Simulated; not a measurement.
# BrClFH5OW: reaction (ligand exchange), part 2 of 4

How high is the barrier for the reaction (ligand exchange)? Relax the two ends, then run a nudged elastic band between them. Meant to form: W1–Br9, H10–F2; to break: W1–F2, H10–Br9. The start is a guess near the saddle point, from which both ends are pulled out.

RKS LDA/def2-SVP. Earlier steps stand in the parts before.

### 4 Relaxing end A

It starts where the restrained run ended.

input.yaml

```yaml
crystal:
  periodic: [false, false, false]
  atoms:
    - { symbol: W, position_ang: [0.147856, 0.093326, 0.136143] }
    - { symbol: F, position_ang: [-0.901458, 0.5796, 1.581622] }
    - { symbol: O, position_ang: [1.876783, -0.515873, 0.481238] }
    - { symbol: H, position_ang: [2.16535, -1.342748, 0.009748] }
    - { symbol: H, position_ang: [0.6925, 1.63051, -0.296799] }
    - { symbol: H, position_ang: [-1.267934, -0.497401, -0.560095] }
    - { symbol: Cl, position_ang: [0.544179, -1.663659, -1.467934] }
    - { symbol: H, position_ang: [-0.339164, 0.735407, -1.344444] }
    - { symbol: Br, position_ang: [-1.273024, -2.594642, 2.353664] }
    - { symbol: H, position_ang: [-1.622689, -1.14672, 2.577256] }
basis:
  gaussian: { orbitals: def2-SVP }
hamiltonian:
  xc: lda
relax:
  f_tol: 0.03
  max_steps: 50
```

Launch:

```sh
$ dft run input.yaml --threads 4 --pin off --max-ram 5120MiB --backend cpu --events-out ev --progress --plain --runs-dir out
```

Standard output:

```text
Warning: RAYON_NUM_THREADS=4 ignored (pool sized by the plan → 4); use --threads N
The last accepted step is kept in <dir> (removed where the run ends without a failure and the disk answers)
Engine: dft, aarch64-unknown-linux-gnu
Functional definition: SPW92
  exchange = slater_x
  correlation = pw_c
1428 factors; their error is unknown
mean field evaluation 1: about -89046.1918 eV, gradient 6.1e1 eV
mean field evaluation 2: about -88924.7720 eV, gradient 2.2e2 eV
mean field evaluation 4: about -89051.8606 eV, gradient 2.5e1 eV
mean field evaluation 8: about -89052.9520 eV, gradient 7.4e-1 eV
mean field evaluation 16: about -89052.8463 eV, gradient 3.1e-3 eV
mean field -89052.84627658 eV, -3272.6317384772 hartree, gradient 1.9e-5 eV, S^2 0.000000; 0 other end points of the search recorded, 0 dependent functions left out
the calculation of the forces begins
reference -89052.84633588 eV, -3272.6317406563 hartree; 44, 44 occupied and 91, 91 virtual orbitals, 1428 factors
relax step   1: F+E_penalty+E_count = -89052.84627658 eV  Δ(F+E_penalty+E_count) = +0.000e0 eV  max|allowed force component| = 1.432e0 eV/Å  Δτ_max = 0.0000 Å  (32 SCF iters, accepted)
these checks for a lower state are left out or cut short: starts, cluster_reference, orbital_swaps, neighbouring_geometries, increment
1428 factors; their error is unknown
mean field -89052.94544277 eV, -3272.6353827674 hartree, gradient 8.1e-6 eV, S^2 0.000000; 0 other end points of the search recorded, 0 dependent functions left out
the calculation of the forces begins
reference -89052.94550169 eV, -3272.6353849326 hartree; 44, 44 occupied and 91, 91 virtual orbitals, 1428 factors
relax step   2: F+E_penalty+E_count = -89052.94544277 eV  Δ(F+E_penalty+E_count) = -9.917e-2 eV  max|allowed force component| = 2.493e-1 eV/Å  Δτ_max = 0.1945 Å  (33 SCF iters, accepted)
these checks for a lower state are left out or cut short: starts, cluster_reference, orbital_swaps, neighbouring_geometries, increment
1428 factors; their error is unknown
mean field evaluation 32: about -89053.1244 eV, gradient 4.3e-3 eV
mean field -89053.01422705 eV, -3272.6379105432 hartree, gradient 1.4e-5 eV, S^2 0.000000; 0 other end points of the search recorded, 0 dependent functions left out
the calculation of the forces begins
reference -89053.01428608 eV, -3272.6379127123 hartree; 44, 44 occupied and 91, 91 virtual orbitals, 1428 factors
relax step   3: F+E_penalty+E_count = -89053.01422705 eV  Δ(F+E_penalty+E_count) = -6.878e-2 eV  max|allowed force component| = 2.448e-1 eV/Å  Δτ_max = 0.1963 Å  (40 SCF iters, accepted)
these checks for a lower state are left out or cut short: starts, cluster_reference, orbital_swaps, neighbouring_geometries, increment
1428 factors; their error is unknown
mean field -89053.08400619 eV, -3272.6404748790 hartree, gradient 1.3e-5 eV, S^2 0.000000; 0 other end points of the search recorded, 0 dependent functions left out
the calculation of the forces begins
reference -89053.08406554 eV, -3272.6404770602 hartree; 44, 44 occupied and 91, 91 virtual orbitals, 1428 factors
relax step   4: F+E_penalty+E_count = -89053.08400619 eV  Δ(F+E_penalty+E_count) = -6.978e-2 eV  max|allowed force component| = 2.079e-1 eV/Å  Δτ_max = 0.1950 Å  (39 SCF iters, accepted)
these checks for a lower state are left out or cut short: starts, cluster_reference, orbital_swaps, neighbouring_geometries, increment
1428 factors; their error is unknown
mean field -89053.11278246 eV, -3272.6415323877 hartree, gradient 1.4e-5 eV, S^2 0.000000; 0 other end points of the search recorded, 0 dependent functions left out
the calculation of the forces begins
reference -89053.11284226 eV, -3272.6415345852 hartree; 44, 44 occupied and 91, 91 virtual orbitals, 1428 factors
relax step   5: F+E_penalty+E_count = -89053.11278246 eV  Δ(F+E_penalty+E_count) = -2.878e-2 eV  max|allowed force component| = 4.640e-1 eV/Å  Δτ_max = 0.1901 Å  (38 SCF iters, accepted)
these checks for a lower state are left out or cut short: starts, cluster_reference, orbital_swaps, neighbouring_geometries, increment
1428 factors; their error is unknown
mean field -89053.13655427 eV, -3272.6424059854 hartree, gradient 8.0e-6 eV, S^2 0.000000; 0 other end points of the search recorded, 0 dependent functions left out
the calculation of the forces begins
reference -89053.13661422 eV, -3272.6424081884 hartree; 44, 44 occupied and 91, 91 virtual orbitals, 1428 factors
relax step   6: F+E_penalty+E_count = -89053.13655427 eV  Δ(F+E_penalty+E_count) = -2.377e-2 eV  max|allowed force component| = 3.018e-1 eV/Å  Δτ_max = 0.1291 Å  (34 SCF iters, accepted)
these checks for a lower state are left out or cut short: starts, cluster_reference, orbital_swaps, neighbouring_geometries, increment
1428 factors; their error is unknown
mean field evaluation 64: about -89053.1483 eV, gradient 5.4e-3 eV
mean field -89053.14825817 eV, -3272.6428360958 hartree, gradient 2.1e-5 eV, S^2 0.000000; 0 other end points of the search recorded, 0 dependent functions left out
the calculation of the forces begins
reference -89053.14831836 eV, -3272.6428383078 hartree; 44, 44 occupied and 91, 91 virtual orbitals, 1428 factors
relax step   7: F+E_penalty+E_count = -89053.14825817 eV  Δ(F+E_penalty+E_count) = -1.170e-2 eV  max|allowed force component| = 1.949e-1 eV/Å  Δτ_max = 0.1337 Å  (33 SCF iters, accepted)
these checks for a lower state are left out or cut short: starts, cluster_reference, orbital_swaps, neighbouring_geometries, increment
1428 factors; their error is unknown
mean field -89053.17021973 eV, -3272.6436431682 hartree, gradient 1.5e-5 eV, S^2 0.000000; 0 other end points of the search recorded, 0 dependent functions left out
the calculation of the forces begins
reference -89053.17028007 eV, -3272.6436453859 hartree; 44, 44 occupied and 91, 91 virtual orbitals, 1428 factors
relax step   8: F+E_penalty+E_count = -89053.17021973 eV  Δ(F+E_penalty+E_count) = -2.196e-2 eV  max|allowed force component| = 1.755e-1 eV/Å  Δτ_max = 0.1950 Å  (39 SCF iters, accepted)
these checks for a lower state are left out or cut short: starts, cluster_reference, orbital_swaps, neighbouring_geometries, increment
1428 factors; their error is unknown
mean field -89053.16637447 eV, -3272.6435018575 hartree, gradient 1.6e-5 eV, S^2 0.000000; 0 other end points of the search recorded, 0 dependent functions left out
the calculation of the forces begins
reference -89053.16643484 eV, -3272.6435040760 hartree; 44, 44 occupied and 91, 91 virtual orbitals, 1428 factors
relax step   9: F+E_penalty+E_count = -89053.16637447 eV  Δ(F+E_penalty+E_count) = +3.845e-3 eV  max|allowed force component| = 6.103e-1 eV/Å  Δτ_max = 0.1764 Å  (38 SCF iters, rejected (line search))
these checks for a lower state are left out or cut short: starts, cluster_reference, orbital_swaps, neighbouring_geometries, increment
1428 factors; their error is unknown
mean field -89053.18147325 eV, -3272.6440567274 hartree, gradient 1.5e-5 eV, S^2 0.000000; 0 other end points of the search recorded, 0 dependent functions left out
the calculation of the forces begins
reference -89053.18153358 eV, -3272.6440589447 hartree; 44, 44 occupied and 91, 91 virtual orbitals, 1428 factors
relax step  10: F+E_penalty+E_count = -89053.18147325 eV  Δ(F+E_penalty+E_count) = -1.125e-2 eV  max|allowed force component| = 9.282e-2 eV/Å  Δτ_max = 0.0851 Å  (33 SCF iters, accepted)
these checks for a lower state are left out or cut short: starts, cluster_reference, orbital_swaps, neighbouring_geometries, increment
1428 factors; their error is unknown
mean field evaluation 96: about -89053.1850 eV, gradient 1.5e-5 eV
mean field -89053.18498002 eV, -3272.6441855990 hartree, gradient 1.5e-5 eV, S^2 0.000000; 0 other end points of the search recorded, 0 dependent functions left out
the calculation of the forces begins
reference -89053.18504039 eV, -3272.6441878176 hartree; 44, 44 occupied and 91, 91 virtual orbitals, 1428 factors
relax step  11: F+E_penalty+E_count = -89053.18498002 eV  Δ(F+E_penalty+E_count) = -3.507e-3 eV  max|allowed force component| = 1.264e-1 eV/Å  Δτ_max = 0.0998 Å  (33 SCF iters, accepted)
these checks for a lower state are left out or cut short: starts, cluster_reference, orbital_swaps, neighbouring_geometries, increment
1428 factors; their error is unknown
mean field -89053.18516443 eV, -3272.6441923758 hartree, gradient 1.0e-5 eV, S^2 0.000000; 0 other end points of the search recorded, 0 dependent functions left out
the calculation of the forces begins
reference -89053.18522487 eV, -3272.6441945970 hartree; 44, 44 occupied and 91, 91 virtual orbitals, 1428 factors
relax step  12: F+E_penalty+E_count = -89053.18516443 eV  Δ(F+E_penalty+E_count) = -1.844e-4 eV  max|allowed force component| = 1.620e-1 eV/Å  Δτ_max = 0.0453 Å  (33 SCF iters, accepted)
these checks for a lower state are left out or cut short: starts, cluster_reference, orbital_swaps, neighbouring_geometries, increment
1428 factors; their error is unknown
mean field -89053.18635469 eV, -3272.6442361172 hartree, gradient 1.2e-5 eV, S^2 0.000000; 0 other end points of the search recorded, 0 dependent functions left out
the calculation of the forces begins
reference -89053.18641515 eV, -3272.6442383391 hartree; 44, 44 occupied and 91, 91 virtual orbitals, 1428 factors
relax step  13: F+E_penalty+E_count = -89053.18635469 eV  Δ(F+E_penalty+E_count) = -1.190e-3 eV  max|allowed force component| = 6.745e-2 eV/Å  Δτ_max = 0.0169 Å  (33 SCF iters, accepted)
these checks for a lower state are left out or cut short: starts, cluster_reference, orbital_swaps, neighbouring_geometries, increment
1428 factors; their error is unknown
mean field -89053.18673290 eV, -3272.6442500162 hartree, gradient 1.5e-5 eV, S^2 0.000000; 0 other end points of the search recorded, 0 dependent functions left out
the calculation of the forces begins
reference -89053.18679336 eV, -3272.6442522378 hartree; 44, 44 occupied and 91, 91 virtual orbitals, 1428 factors
relax step  14: F+E_penalty+E_count = -89053.18673290 eV  Δ(F+E_penalty+E_count) = -3.782e-4 eV  max|allowed force component| = 1.504e-2 eV/Å  Δτ_max = 0.0075 Å  (33 SCF iters, accepted)
1428 factors; their error is unknown
mean field evaluation 128: about -89053.2942 eV, gradient 6.2e-1 eV
mean field -89053.18673290 eV, -3272.6442500162 hartree, gradient 1.6e-5 eV, S^2 0.000000; 1 other end points of the search recorded, 0 dependent functions left out
the calculation of the forces begins
reference -89053.18679336 eV, -3272.6442522378 hartree; 44, 44 occupied and 91, 91 virtual orbitals, 1428 factors
Total energy: -89053.18679336 eV, -3272.6442522378 hartree
Atom 0 at     0.064582     0.082468     0.200387 Å, force    -0.006705    -0.002009     0.006437 eV/Å
Atom 1 at    -1.001696     0.928280     1.455974 Å, force     0.011317    -0.000874    -0.015045 eV/Å
Atom 2 at     1.800189    -0.517424     0.524249 Å, force     0.008642     0.001241     0.009325 eV/Å
Atom 3 at     2.046378    -1.378060     0.080251 Å, force    -0.011409     0.004895     0.000486 eV/Å
Atom 4 at     0.688580     1.608516    -0.188763 Å, force    -0.002885     0.002088     0.002959 eV/Å
Atom 5 at    -1.307583    -0.437934    -0.632187 Å, force     0.002137     0.000933    -0.001796 eV/Å
Atom 6 at     0.397089    -1.940856    -1.176940 Å, force    -0.005730    -0.001684     0.000582 eV/Å
Atom 7 at    -0.232032     0.689140    -1.341483 Å, force    -0.000083     0.005384    -0.004032 eV/Å
Atom 8 at    -0.946513    -2.181254     1.674629 Å, force    -0.000892    -0.011709     0.004096 eV/Å
Atom 9 at    -1.486595    -1.575076     2.874282 Å, force     0.005608     0.001734    -0.003013 eV/Å
Dipole moment:    -0.150376    -0.193696     0.638666 e Å
```

It took 37 s on 4 threads of Arm Neoverse N1, shared host; peak memory 0.21 GiB.

The steps of the relaxation:

```csv
step,energy from step 1 (eV),largest force component (eV/Å)
1,0.0000,1.4324
2,-0.0992,0.2493
3,-0.1680,0.2448
4,-0.2377,0.2079
5,-0.2665,0.4640
6,-0.2903,0.3018
7,-0.3020,0.1949
8,-0.3239,0.1755
9x,-0.3201,0.6103
10,-0.3352,0.0928
11,-0.3387,0.1264
12,-0.3389,0.1620
13,-0.3401,0.0675
14,-0.3405,0.0150
```

Step 1 is the start. 1 step was tried and not accepted (marked x).

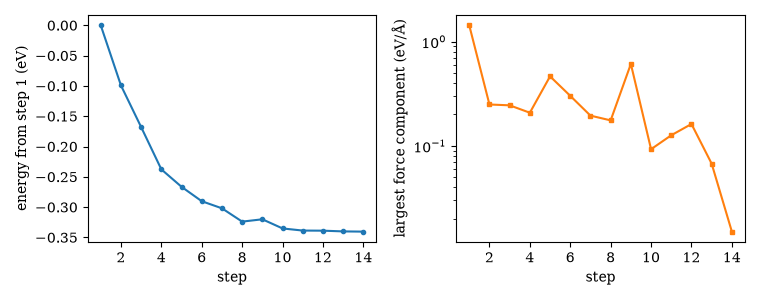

How energy and force went from step to step.

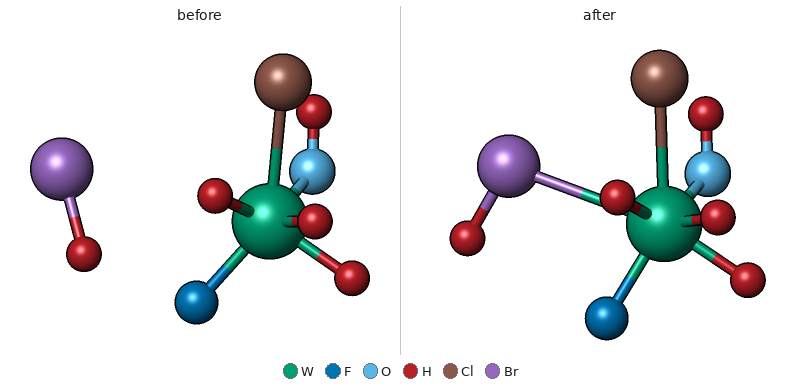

The structure before (left) and after (right), drawn at the same scale.

After: Bond lengths: W1–F2 1.852 Å, W1–O3 1.865 Å, O3–H4 0.999 Å, W1–H5 1.694 Å, W1–H6 1.687 Å, W1–Cl7 2.470 Å, W1–H8 1.683 Å, W1–Br9 2.884 Å, Br9–H10 1.449 Å. Angles (14 of 23 angles, heavy atoms first): F2–W1–O3 124.4°, F2–W1–Cl7 146.1°, F2–W1–Br9 79.1°, O3–W1–Cl7 73.0°, O3–W1–Br9 89.1°, Cl7–W1–Br9 71.9°, F2–W1–H5 87.5°, F2–W1–H6 90.4°, F2–W1–H8 110.8°, O3–W1–H5 89.2°, O3–W1–H6 138.0°, O3–W1–H8 116.0°, H5–W1–Cl7 124.1°, H5–W1–Br9 162.5°.

Pairs that crossed the distance rule for bonds on the way: came closer W1–Br9.

[end of part 2 of 4]
